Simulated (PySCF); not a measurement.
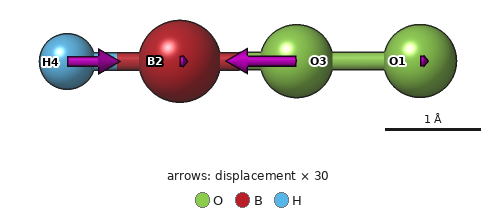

This is a relaxation of BHO2. The starting structure is drawn; purple arrows show the displacements, magnified 30 times. The two geometries are superimposed by the best rigid fit.

Style: ball-and-stick. Shown at a tilt.

Theory: RKS PBE0-D4/def2-TZVP, density fitting in PySCF 2.14.0. 

Q: What happened in the run?

A: The atom that moves furthest after the best rigid fit is O3 (0.025 Å). Largest moves by element: O 0.025 Å, H 0.019 Å, B 0.003 Å. Some distances before and after: O1–O3 1.300 → 1.328 Å, B2–O3 1.231 → 1.202 Å, B2–H4 1.184 → 1.168 Å. Over 3 geometry steps the energy falls by 0.047 eV.

Timing: the PBE0-D4/def2-TZVP run behind this (4 atoms in its input) took 17 s on 2 threads of Arm Neoverse V1. The host was shared with other jobs.
